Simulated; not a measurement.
**λ, α²F and ρ(T) of Pd-Os-Pd stack of (111) layers**

Question: is the lattice of Pd-Os-Pd stack of (111) layers stable, and if so, what are its coupling constant and resistivity?

Program: an electronic-structure code. Level of theory: DFT PBEsol, scalar-relativistic, plane waves, PAW; PAW set soft_1. Results are calculated unless marked as measured.

### 1. Starting point

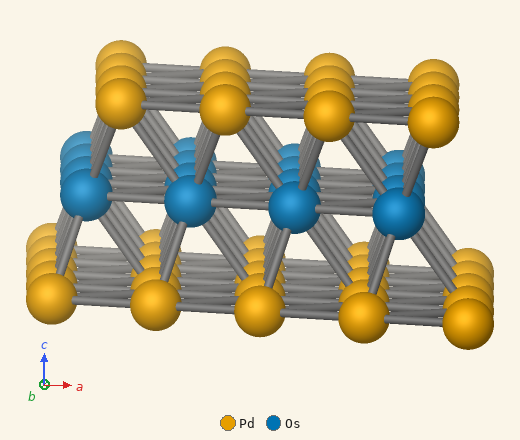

Start, viewed nearly edge on; palladium orange, osmium blue. 4×4×1 cells are drawn. Some periodic images of atoms are drawn too.

The cell holds 3 atoms: 2 Pd and 1 Os. Cell: a = 2.709 Å, b = 2.709 Å, c = 15.425 Å, α = 90.0°, β = 90.0°, γ = 120.0°. Vacuum lies along c.

### 2. Relaxation

Lattice constant and positions set the bands and the force constants, so the cell is relaxed first.

Contents of input.yaml:

```yaml
crystal:
  lattice:
    - [2.70946, 0.0, 0.0]
    - [-1.35473, 2.34646, 0.0]
    - [0.0, 0.0, 15.42453]
  atoms:
    - { symbol: Pd, position: [0.0, 0.0, 0.3565748] }
    - { symbol: Os, position: [0.33333333, 0.66666667, 0.5] }
    - { symbol: Pd, position: [0.66666667, 0.33333333, 0.6434252] }
  periodic: [true, true, false]
kpoints:
  mp_grid: { grid: [12, 12, 1] }
hamiltonian:
  xc: pbesol
  pseudopotentials: { kind: paw, paw: { folder: soft_1 }, xc_functional: pbe }
scf:
  occupations: { method: gaussian, width: 0.1 }
output:
  forces: true
  stress: true
  eigenvalues: true
relax:
  adjacent_minimum: "off"
  f_tol: 0.005
  max_steps: 80
  cell: { stress_2d_tol: 0.02 }
```

The run is started by

```bash
$ dft run input.yaml --threads 4 --pin off --max-ram 12288MiB --backend cpu --events-out ev --progress --plain --runs-dir out
```

Numbers of over 12 decimals in the logs are rounded to 6 here.

The log of the run:

```text
Warning: crystal.periodic: the lattice vector that does not repeat stood 0.000° off the slab's normal, 15.425 Å along it as the deck builds it. The run solves the slab on a vector along the normal, 32.649 Å long, with every atom where it was (on the deck's vector they left 11.00 Å outside them, and the widest stretch free of ions among them is 2.21 Å). A fractional position that the run reports is one of the run's ce [...]
crystal.periodic: the lattice vector that does not repeat stood 0.000° off the slab's normal, 15.425 Å along it as the deck builds it. The run solves the slab on a vector along the normal, 32.649 Å long, with every atom where it was (on the deck's vector they left 11.00 Å outside them, and the widest stretch free of ions among them is 2.21 Å). A fractional position that the run reports is one of the run's cell, which [...]
Engine: dft, aarch64-unknown-linux-gnu
Pseudopotentials: kind: paw
Pseudopotential: Pd, paw, valence charge 18, recommended cutoff 420 eV (normal), soft_1/Pd.paw
Pseudopotential: Os, paw, valence charge 16, recommended cutoff 420 eV (normal), soft_1/Os.paw
Functional definition: PBEsol
  exchange = pbesol_x
  correlation = pbesol_c
Crystal: 3 atoms, lattice volume = 207.571 Å³
Basis set: ecut = 420 eV, 4099 PW (Γ), exchange–correlation on 40×40×450 points (8 copies of the dense FFT grid, shifted against one another)
Bands: 32, of which v1, the nominal top of the filled ones, is band 26 counted from 1 (25 counted from 0)
Symmetry: 12 space group operations
Space group: P-3m1 (ITA 164), of the structure as read, at distance tolerance 5.9e-5 Å
k-points: 19 of 144
Non-local potential: Pd, projectors of the file, l = 0: 2, l = 1: 2, l = 2: 2, l = 3: 1
Non-local potential: Os, projectors of the file, l = 0: 3, l = 1: 2, l = 2: 2, l = 3: 1
PAW form: soft (Blöchl's): semilocal exchange-correlation on the pseudo side does not see the compensation charge
PAW frozen core: Pd, regenerated for the run's functional, and the local potential with it (the file was generated under x = pbe(κ = 0.804, μ = 0.219515), c = pbe(β = 0.066725))
PAW frozen core: Os, regenerated for the run's functional, and the local potential with it (the file was generated under x = pbe(κ = 0.804, μ = 0.219515), c = pbe(β = 0.066725))
PAW one-centre angular grid: Pd, 590 points (default); XC on 64 Gauss nodes
PAW one-centre angular grid: Os, 590 points (default); XC on 64 Gauss nodes
Initial density: superposition of atomic densities (neutral atoms: chi_scale 0, normalization atom)
Initial wavefunctions: pseudopotential atomic-orbital guess
Functional: x = pbesol(κ = 0.804, μ = 0.123457), c = pbesol(β = 0.046)
SCF iter   1: F=—  HF=-25072.256566 eV  |F-HF|=—  |Δ(HF+E_count)|=         —  Δρ=1.37e-1  dr2=1.08e2  ethr=3.10e-3  ⟨swp⟩=16.4  Hψ=5073  notcnv=0  defer=2
preconditioner: auto → LDOS  [metal: Δε(μ)=0.012 eV  Ē_g=6.688 eV  σ=0.100 eV  W_gap=0.07  n_scr=22 (ndim 8)  ℏωp=13.6 eV  f_vac=0.752  D(μ)=6.83/eV (n_scr^D=24)  β→1.0]
SCF iter   2: F=—  HF=-25067.276540 eV  |F-HF|=—  |Δ(HF+E_count)|=    4.98e0  Δρ=8.24e-2  dr2=1.18e1  ethr=3.10e-3  ⟨swp⟩=5.1  Hψ=2044  notcnv=0  defer=13
SCF iter   3: F=—  HF=-25064.262221 eV  |F-HF|=—  |Δ(HF+E_count)|=    3.01e0  Δρ=3.58e-2  dr2=5.59e0  ethr=3.10e-3  ⟨swp⟩=3.8  Hψ=1842  notcnv=0  defer=15
SCF iter   4: F=—  HF=-25063.876523 eV  |F-HF|=—  |Δ(HF+E_count)|=   3.86e-1  Δρ=7.86e-3  dr2=1.02e-1  ethr=3.10e-3  ⟨swp⟩=3.0  Hψ=1323  notcnv=0  defer=19
SCF iter   5: F=—  HF=-25063.885760 eV  |F-HF|=—  |Δ(HF+E_count)|=   9.24e-3  Δρ=2.33e-3  dr2=3.16e-2  ethr=1.95e-4  ⟨swp⟩=3.4  Hψ=1523  notcnv=0  defer=19
SCF iter   6: F=—  HF=-25063.882320 eV  |F-HF|=—  |Δ(HF+E_count)|=   3.44e-3  Δρ=7.00e-4  dr2=2.28e-3  ethr=6.07e-5  ⟨swp⟩=3.1  Hψ=1219  notcnv=0  defer=19
SCF iter   7: F=—  HF=-25063.882716 eV  |F-HF|=—  |Δ(HF+E_count)|=   3.96e-4  Δρ=5.29e-4  dr2=1.70e-3  ethr=4.39e-6  ⟨swp⟩=3.7  Hψ=1484  notcnv=0  defer=19
SCF iter   8: F=—  HF=-25063.882570 eV  |F-HF|=—  |Δ(HF+E_count)|=   1.46e-4  Δρ=1.31e-4  dr2=1.72e-4  ethr=3.27e-6  ⟨swp⟩=2.9  Hψ=958  notcnv=0  defer=19
SCF iter   9: F=—  HF=-25063.882576 eV  |F-HF|=—  |Δ(HF+E_count)|=   5.53e-6  Δρ=6.14e-5  dr2=6.60e-6  ethr=3.30e-7  ⟨swp⟩=2.8  Hψ=1029  notcnv=0  defer=19
SCF iter  10: F=—  HF=-25063.882555 eV  |F-HF|=—  |Δ(HF+E_count)|=   2.05e-5  Δρ=1.70e-5  dr2=7.85e-7  ethr=1.27e-8  ⟨swp⟩=3.5  Hψ=1340  notcnv=0  defer=19
SCF iter  11: F=—  HF=-25063.882556 eV  |F-HF|=—  |Δ(HF+E_count)|=   5.38e-7  Δρ=7.58e-6  dr2=2.40e-7  ethr=1.92e-10  ⟨swp⟩=22.8  Hψ=4547  notcnv=0
iter 12 did not close the SCF: its close was put off until two iterations running show no level that it waits for move by more than its bar (scf_convergence_deferred on its scf_iter line)
SCF iter  12: F=-25063.882556 eV  HF=-25063.882556 eV  |F-HF|=1.51e-9  |Δ(HF+E_count)|=   4.37e-8  Δρ=2.21e-6  dr2=1.89e-8  ethr=1.92e-10  ⟨swp⟩=8.1  Hψ=2573  notcnv=0
SCF iter  13: F=-25063.882556 eV  HF=-25063.882556 eV  |F-HF|=6.65e-9  |Δ(HF+E_count)|=   5.18e-9  Δρ=1.16e-6  dr2=2.53e-9  ethr=3.63e-11  ⟨swp⟩=5.5  Hψ=2726  notcnv=0
SCF 1 converged in 13 iterations: F = -25063.882556 eV  dr2 = 2.53e-9
  greatest PAW one-centre occupation: 1.000 electrons in one spin orbital (limit 2), on the Os atom at site 1 (counted from 0), in its partial waves of l = 0
relax step   1: F+E_penalty+E_count = -25063.88255599 eV  Δ(F+E_penalty+E_count) = +0.000e0 eV  max|allowed force component| = 3.492e-1 eV/Å  Δτ_max = 0.0000 Å  P = -3.286 N/m  Ω = 207.571 Å³  fix = [c, alpha, beta]  reactions: c -0.000 N/m  (13 SCF iters, dr2 threshold 1.00e-7 eV, accepted)
Crystal: 3 atoms, lattice volume = 203.755 Å³
Basis set: ecut = 420 eV, 4027 PW (Γ), exchange–correlation on 40×40×450 points (8 copies of the dense FFT grid, shifted against one another)
Initial density: handed on by an earlier stage of this run
Initial wavefunctions: those handed on with the density
iter 1 solved again at ethr=5.02e-4 eV; its pass at ethr=3.10e-3 eV (dr2=2.61e-1 eV) is discarded
SCF iter   1: F=—  HF=-25063.904765 eV  |F-HF|=—  |Δ(HF+E_count)|=         —  Δρ=8.49e-3  dr2=2.53e-1  ethr=5.02e-4  ⟨swp⟩=3.1  Hψ=4601  notcnv=0
preconditioner: auto → LDOS  [metal: Δε(μ)=0.031 eV  Ē_g=7.031 eV  σ=0.100 eV  W_gap=0.17  n_scr=22 (ndim 8)  ℏωp=13.8 eV  f_vac=0.750  D(μ)=4.39/eV (n_scr^D=20)  β→1.0]
SCF iter   2: F=—  HF=-25063.907974 eV  |F-HF|=—  |Δ(HF+E_count)|=   3.21e-3  Δρ=6.23e-3  dr2=2.01e-1  ethr=4.87e-4  ⟨swp⟩=3.0  Hψ=1160  notcnv=0
[...]
SCF iter   2: F=—  HF=-25063.914783 eV  |F-HF|=—  |Δ(HF+E_count)|=   6.63e-3  Δρ=5.18e-3  dr2=9.01e-2  ethr=1.23e-4  ⟨swp⟩=3.5  Hψ=1363  notcnv=0
SCF iter   3: F=—  HF=-25063.900639 eV  |F-HF|=—  |Δ(HF+E_count)|=   1.41e-2  Δρ=1.09e-3  dr2=7.87e-3  ethr=1.23e-4  ⟨swp⟩=3.0  Hψ=1091  notcnv=0
SCF iter   4: F=—  HF=-25063.900449 eV  |F-HF|=—  |Δ(HF+E_count)|=   1.89e-4  Δρ=6.08e-4  dr2=9.67e-4  ethr=1.51e-5  ⟨swp⟩=3.3  Hψ=1375  notcnv=0
SCF iter   5: F=—  HF=-25063.900201 eV  |F-HF|=—  |Δ(HF+E_count)|=   2.48e-4  Δρ=1.87e-4  dr2=6.93e-5  ethr=1.86e-6  ⟨swp⟩=3.4  Hψ=1266  notcnv=0
SCF iter   6: F=—  HF=-25063.900221 eV  |F-HF|=—  |Δ(HF+E_count)|=   1.98e-5  Δρ=1.12e-4  dr2=3.10e-5  ethr=1.33e-7  ⟨swp⟩=3.4  Hψ=1388  notcnv=0
SCF iter   7: F=—  HF=-25063.900218 eV  |F-HF|=—  |Δ(HF+E_count)|=   2.92e-6  Δρ=3.45e-5  dr2=4.87e-6  ethr=5.97e-8  ⟨swp⟩=3.6  Hψ=1270  notcnv=0
SCF iter   8: F=—  HF=-25063.900192 eV  |F-HF|=—  |Δ(HF+E_count)|=   2.54e-5  Δρ=6.49e-6  dr2=4.64e-7  ethr=9.37e-9  ⟨swp⟩=3.6  Hψ=1257  notcnv=0
SCF iter   9: F=—  HF=-25063.900192 eV  |F-HF|=—  |Δ(HF+E_count)|=   1.53e-8  Δρ=2.36e-6  dr2=2.59e-8  ethr=8.92e-10  ⟨swp⟩=2.7  Hψ=1108  notcnv=0
SCF iter  10: F=—  HF=-25063.900192 eV  |F-HF|=—  |Δ(HF+E_count)|=   3.57e-8  Δρ=8.14e-7  dr2=2.70e-9  ethr=4.98e-11  ⟨swp⟩=3.5  Hψ=1375  notcnv=0
SCF iter  11: F=—  HF=-25063.900192 eV  |F-HF|=—  |Δ(HF+E_count)|=  6.11e-10  Δρ=2.26e-7  dr2=1.49e-10  ethr=5.19e-12  ⟨swp⟩=3.6  Hψ=1332  notcnv=0
SCF iter  12: F=—  HF=-25063.900192 eV  |F-HF|=—  |Δ(HF+E_count)|=  7.89e-10  Δρ=4.71e-8  dr2=3.25e-12  ethr=1.00e-12  ⟨swp⟩=3.4  Hψ=1219  notcnv=0
SCF iter  13: F=-25063.900192 eV  HF=-25063.900192 eV  |F-HF|=1.82e-11  |Δ(HF+E_count)|=  5.82e-11  Δρ=1.10e-8  dr2=3.28e-13  ethr=1.00e-12  ⟨swp⟩=14.2  Hψ=4692  notcnv=0
SCF 3 converged in 13 iterations: F = -25063.900192 eV  dr2 = 3.28e-13
relax step   3: F+E_penalty+E_count = -25063.90019250 eV  Δ(F+E_penalty+E_count) = -1.764e-2 eV  max|allowed force component| = 3.060e-2 eV/Å  Δτ_max = 0.0307 Å  P = -0.155 N/m  Ω = 205.884 Å³  energy of the carried Pulay correction = +1.372e-4 eV  fix = [c, alpha, beta]  reactions: c -0.000 N/m  (13 SCF iters, accepted)
[...]
relax step   4: F+E_penalty+E_count = -25063.90030047 eV  Δ(F+E_penalty+E_count) = -1.080e-4 eV  max|allowed force component| = 2.508e-3 eV/Å  Δτ_max = 0.0030 Å  P = +0.039 N/m  Ω = 205.835 Å³  energy of the carried Pulay correction = +1.412e-4 eV  fix = [c, alpha, beta]  reactions: c +0.000 N/m  (6 SCF iters, dr2 threshold 5.85e-8 eV, accepted)
[...]
relax step   5: F+E_penalty+E_count = -25063.90030099 eV  Δ(F+E_penalty+E_count) = -5.192e-7 eV  max|allowed force component| = 1.337e-4 eV/Å  Δτ_max = 0.0004 Å  P = +0.025 N/m  Ω = 205.868 Å³  energy of the carried Pulay correction = +1.385e-4 eV  fix = [c, alpha, beta]  reactions: c +0.000 N/m  (6 SCF iters, dr2 threshold 1.81e-9 eV, accepted)
[...]
relax step   6: F+E_penalty+E_count = -25063.90029933 eV  Δ(F+E_penalty+E_count) = +1.665e-6 eV  max|allowed force component| = 1.611e-5 eV/Å  Δτ_max = 0.0002 Å  P = +0.001 N/m  Ω = 205.897 Å³  energy of the carried Pulay correction = +1.361e-4 eV  fix = [c, alpha, beta]  reactions: c +0.000 N/m  (6 SCF iters, dr2 threshold 7.36e-10 eV, accepted)
Initial wavefunctions: pseudopotential atomic-orbital guess (no wavefunctions were taken with the density)
iter 1 solved again at ethr=6.83e-8 eV; its pass at ethr=3.10e-3 eV (dr2=3.55e-5 eV) is discarded
SCF iter   1: F=—  HF=-25063.900171 eV  |F-HF|=—  |Δ(HF+E_count)|=         —  Δρ=8.58e-6  dr2=3.08e-8  ethr=6.83e-8  ⟨swp⟩=7.5  Hψ=8336  notcnv=0
SCF iter   2: F=—  HF=-25063.900154 eV  |F-HF|=—  |Δ(HF+E_count)|=   1.72e-5  Δρ=4.12e-6  dr2=2.66e-8  ethr=5.93e-11  ⟨swp⟩=5.6  Hψ=2245  notcnv=0
SCF iter   3: F=—  HF=-25063.900154 eV  |F-HF|=—  |Δ(HF+E_count)|=   5.60e-9  Δρ=1.42e-6  dr2=4.13e-9  ethr=5.12e-11  ⟨swp⟩=3.0  Hψ=1300  notcnv=0
SCF iter   4: F=—  HF=-25063.900154 eV  |F-HF|=—  |Δ(HF+E_count)|=   2.84e-9  Δρ=3.20e-7  dr2=1.44e-10  ethr=7.95e-12  ⟨swp⟩=3.1  Hψ=1244  notcnv=0
SCF iter   5: F=—  HF=-25063.900154 eV  |F-HF|=—  |Δ(HF+E_count)|=  2.62e-10  Δρ=1.02e-7  dr2=4.60e-11  ethr=1.00e-12  ⟨swp⟩=3.3  Hψ=1185  notcnv=0
SCF iter   6: F=—  HF=-25063.900154 eV  |F-HF|=—  |Δ(HF+E_count)|=  8.73e-11  Δρ=2.72e-8  dr2=5.75e-12  ethr=1.00e-12  ⟨swp⟩=1.5  Hψ=693  notcnv=0
SCF iter   7: F=-25063.900154 eV  HF=-25063.900154 eV  |F-HF|=7.28e-12  |Δ(HF+E_count)|=  6.55e-11  Δρ=2.99e-8  dr2=1.68e-12  ethr=1.00e-12  ⟨swp⟩=16.7  Hψ=4790  notcnv=0
SCF 7 converged in 7 iterations: F = -25063.900154 eV  dr2 = 1.68e-12
relax step   7: F+E_penalty+E_count = -25063.90015398 eV  Δ(F+E_penalty+E_count) = +1.454e-4 eV  max|allowed force component| = 7.070e-5 eV/Å  Δτ_max = 0.0000 Å  P = +0.007 N/m  Ω = 205.897 Å³  fix = [c, alpha, beta]  reactions: c +0.000 N/m  stress off target by 6.62e-3 N/m on what of the cell is left free  SCF on the basis re-selected at this cell (its energy is not comparable with the rows above)  (7 SCF iters)
basis re-selected at this cell: Δ(F+E_penalty+E_count) = +1.454e-4 eV, ΔP = +0.006 N/m vs the last step (what re-selecting the basis moved, of the pressure what is left beyond the Pulay correction that the steps carried, after the strain that the cell walked since its last selection, with what the two solves' SCF thresholds leave and, on support functions, any second-order correction that the steps lacked; it is no m [...]
SCF converged after 7 iterations
Free energy (F): -25063.900154 eV
Harris-Foulkes:  -25063.900154 eV  (|F-HF|=7.28e-12)
Internal energy: -25063.880360 eV  (E = F + TS)
E sigma→0 (E₀):  -25063.890257 eV
Entropy (-TS):   -0.019794 eV (-6.598 meV/atom)
Fermi energy:    -4.924973 eV
--- Per-component energies (eV) ---
  E_band       = -1730.202701
  E_kinetic    = 1389.695692
  E_local      = -238381.289201  (includes V_loc(G=0)·N_el)
  E_nonlocal   = 945.238361
  E_hartree    = 118008.177609
  E_xc         = -506.944106
  E_vxc        = -594.085000  (∫ρ·V_xc dr)
  E_paw        = -16405.681831  (= ΣΔE_a)
  E_vpaw       = -1106.118620  (= ΣTr[D̂ρ^β])
  E_aug_tail   = 0.000865  (compensation charges beyond the density's cutoff)
  E_ewald      = 109886.069204
  E_core_change = 0.853048  (= ΣΔE_core)
  E_smearing   = -0.019794  (= −TS)
  E_closure    = 0.000000  (closes the sum)
  Σ components = -25063.900154   (vs F -25063.900154, Δ=0.00e0)
--- Forces (eV/Å), atoms counted from 1 ---
  atom   1  Pd     0.00000000    -0.00000000    -0.00007070
  atom   2  Os     0.00000000     0.00000000     0.00000000
  atom   3  Pd    -0.00000000     0.00000000     0.00007070
  max |Σ_I F_I| component: 0.00e0 eV/Å
--- 2D stress c σ (N/m, compression-positive) ---
        0.006617       0.000000       0.000000
        0.000000       0.006617      -0.000000
        0.000000      -0.000000       0.000000
  P = ½ c Tr σ = 0.0066 N/m
--- Band table (eV; the first three rows and the last of 19) ---
  k-point 0: bands = [... 22 lower, -7.7621, -6.2341, -6.2341, -5.9306, -5.9306, -5.5268, -4.1975, -3.9036, ... 2 higher]
  k-point 1: bands = [... 22 lower, -7.6020, -6.7620, -6.3420, -6.1803, -5.8570, -5.0094, -4.7380, -3.9100, ... 2 higher]
  k-point 2: bands = [... 22 lower, -7.2429, -7.2093, -6.6485, -6.5200, -5.5965, -5.0869, -3.9363, -3.8480, ... 2 higher]
  k-point 18: bands = [... 22 lower, -6.1187, -6.1187, -5.2755, -5.2755, -3.9418, 1.1531, 2.2213, 2.2213, ... 2 higher]
--- Relaxed structure (6 steps of the walk, 5 accepted, 1 SCFs on fresh bases) ---
  F+E_penalty+E_count = -25063.90015398 eV   max|allowed force component| = 7.070e-5 eV/Å   (the final SCF, on the basis selected at the relaxed cell)
  cell:  # Å, volume = 205.8972 Å³
    - [2.698513, 0.0, 0]
    - [-1.349257, 2.336981, 0]
    - [0, 0, 32.649065200624]
  atoms:
    - { symbol: Pd, position: [1.6207487530538896e-18, 0, 0.169507] }
    - { symbol: Os, position: [0.333333, 0.666667, 0.236217] }
    - { symbol: Pd, position: [0.666667, 0.333333, 0.302927] }
```

The job ended after 18 s (4 threads of Arm Neoverse V1, shared host; peak memory 0.58 GiB; 70 s of CPU time).

Relaxation path:

| step | energy less that of the first step (eV) | largest force component (eV/Å) | volume (Å³) |
| --- | --- | --- | --- |
| 1 | 0.0000 | 0.3492 | 207.57 |
| 2 | 0.0058 | 0.4427 | 203.75 |
| 3 | -0.0176 | 0.0306 | 205.88 |
| 4 | -0.0177 | 0.0025 | 205.84 |
| 5 | -0.0177 | 0.0001 | 205.87 |
| 6 | -0.0177 | 0.0000 | 205.90 |
| 7* | -0.0176 | 0.0001 | 205.90 |

Relaxation steps marked * repeat the geometry before them on a plane-wave basis chosen anew for their cell, so energy and pressure can jump there. Relaxation step 2 was tried and not accepted.

Forces are held to the 12 operations that the run works with; a distortion that breaks them can't arise in this run.

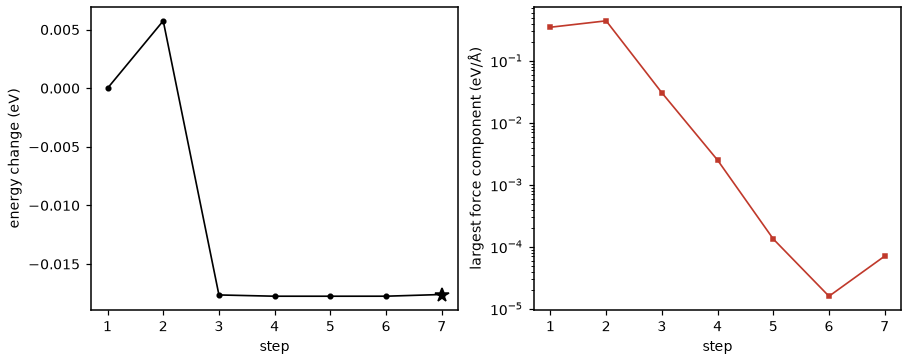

Energy and largest force along the relaxation. Stars mark steps on a basis chosen anew.

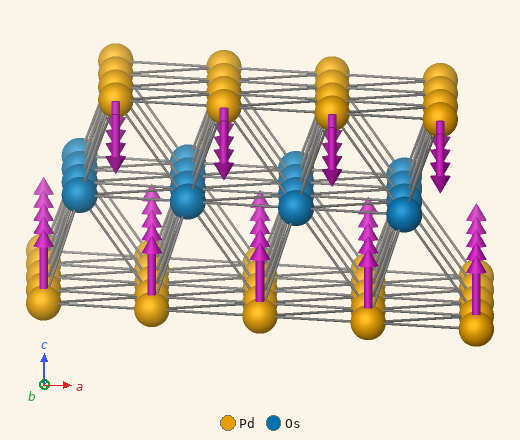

Displacements in the relaxation, exaggerated, measured against the changing cell; the longest in the cell stands for 0.03 Å. 4×4×1 cells are drawn. Some periodic images of atoms are drawn too.

| cell as run | before | after | change |
| --- | --- | --- | --- |
| a (Å) | 2.709 | 2.699 | -0.4 % |
| b (Å) | 2.709 | 2.699 | -0.4 % |

The atoms that moved most (Å, along periodic axes as changes of fractional coordinates times the final cell, across vacuum about the mean position):

| atom | dx | dy | dz | length |
| --- | --- | --- | --- | --- |
| Pd3 | 0.000 | 0.000 | -0.034 | 0.034 |
| Pd1 | 0.000 | 0.000 | 0.034 | 0.034 |

Final coordinates:

```xyz
3
Lattice="2.6985 0.0000 0.0000 -1.3493 2.3370 0.0000 0.0000 0.0000 32.6491" Properties=species:S:1:pos:R:3
Pd    0.0000    0.0000    5.5343
Os    0.0000    1.5580    7.7123
Pd    1.3493    0.7790    9.8903
```

Numbers from this step:

```yaml
metallic_on_mesh: yes
gap_on_the_k_mesh: 0 eV
```

The relaxation ends with a largest force component of 7.1e-5 eV/Å.

### 3. Relaxing tightly for phonons

No force is left; the cell is relaxed once more with another smearing and tight thresholds.

input.yaml, the sections that differ from step 2:

```yaml
crystal:
  lattice:
    - [2.6985133768, 0.0, 0.0]
    - [-1.3492566884, 2.3369811368, 0.0]
    - [0.0, 0.0, 32.6490652006]
  atoms:
    - { symbol: Pd, position: [0.0, 0.0, 0.1695072509] }
    - { symbol: Os, position: [0.3333333333, 0.6666666667, 0.2362170234] }
    - { symbol: Pd, position: [0.6666666667, 0.3333333333, 0.302926796] }
  periodic: [true, true, false]
scf:
  occupations: { method: methfessel_paxton, width: 0.2 }
relax:
  adjacent_minimum: "off"
  f_tol: 0.001
  max_steps: 60
  cell: { stress_2d_tol: 0.002 }
# kpoints, hamiltonian, output: as in step 2
```

The log of the run:

```text
[the first part of the log is left out]
  E_paw        = -16405.699156  (= ΣΔE_a)
  E_vpaw       = -1106.149555  (= ΣTr[D̂ρ^β])
  E_aug_tail   = 0.000864  (compensation charges beyond the density's cutoff)
  E_ewald      = 109918.944228
  E_core_change = 0.853048  (= ΣΔE_core)
  E_smearing   = 0.004883  (= −TS)
  E_closure    = 0.000000  (closes the sum)
  Σ components = -25063.889261   (vs F -25063.889261, Δ=0.00e0)
[...]
--- 2D stress c σ (N/m, compression-positive) ---
        0.000458      -0.000000      -0.000000
       -0.000000       0.000458       0.000000
       -0.000000       0.000000       0.000000
  P = ½ c Tr σ = 0.0005 N/m
--- Band table (eV; the first three rows and the last of 19) ---
[...]
--- Relaxed structure (4 steps of the walk, 4 accepted, 1 SCFs on fresh bases) ---
[...]
cell:  # Å, volume = 205.8008 Å³
    - [2.697881, 0, 0]
    - [-1.348940, 2.336433, 0]
    - [0, 0, 32.6490652006]
  atoms:
    - { symbol: Pd, position: [0, 0, 0.169470] }
    - { symbol: Os, position: [0.333333, 0.666667, 0.236217] }
    - { symbol: Pd, position: [0.666667, 0.333333, 0.302964] }
```

Wall time 13 s (4 threads); peak memory 0.58 GiB; 51 s of CPU time.

Little changed from the start: no atom moved by 0.005 Å and no cell edge by 0.1 %.

[end of part 1 of 3]

[Logs are printed without paths, hosts, clocks, repeated set-up lines and the standing remarks that a program may print on its own settings, such as how far it seeks lower states.]

[Hosts, paths, dates, database ids (printed as entryN), source tags and the programs' standing remarks are cut or masked in the printed files.]
